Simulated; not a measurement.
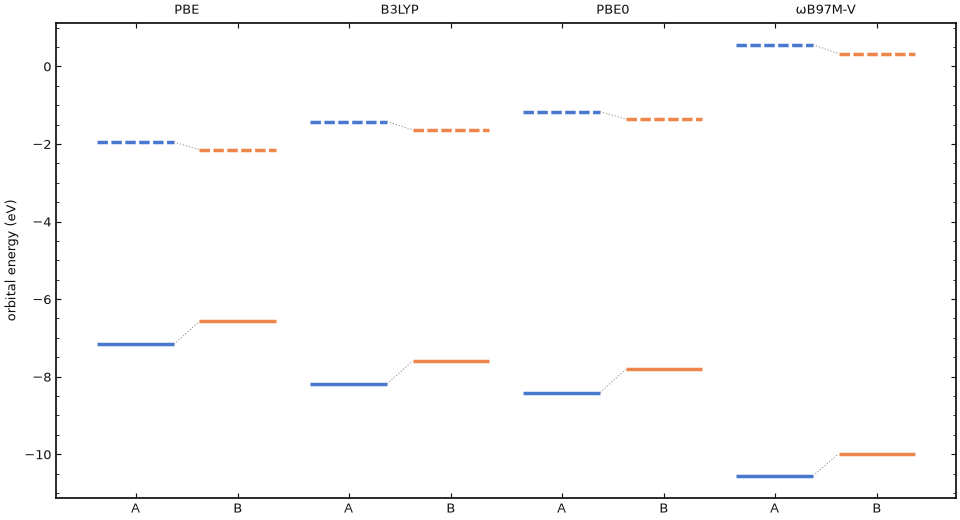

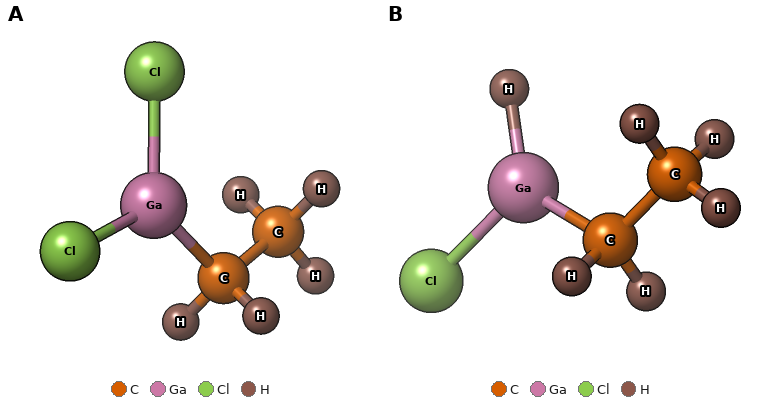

One change: A, C₂H₅Cl₂Ga (SMILES C[CH2][Ga]([Cl])[Cl]), becomes B, C₂H₆ClGa (SMILES C[CH2][GaH][Cl]). Cl on Ga is replaced by H. HOMO (solid) and LUMO (dashed) computed in def2-TZVPP at PBE0-D4/def2-TZVP geometries, both minima by their frequencies, gas phase. Empty levels above zero depend strongly on the basis.

What does the change do to HOMO and LUMO?

PBE: the HOMO rises by 0.59 eV, the LUMO falls by 0.19 eV, and the separation goes from 5.21 to 4.43 eV. B3LYP: the HOMO rises by 0.58 eV, the LUMO falls by 0.21 eV, and the separation goes from 6.76 to 5.97 eV. PBE0: the HOMO rises by 0.60 eV, the LUMO falls by 0.19 eV, and the separation goes from 7.24 to 6.46 eV. ωB97M-V: the HOMO rises by 0.57 eV, the LUMO falls by 0.23 eV, and the separation goes from 11.12 to 10.32 eV.

Do the functionals agree on the effect?

They agree on the direction for both levels; the HOMO shift lies between 0.57 and 0.60 eV and the LUMO shift between −0.23 and −0.19 eV, while the separations themselves differ by up to 5.9 eV between functionals.

Caveats: one conformer of each flexible molecule.
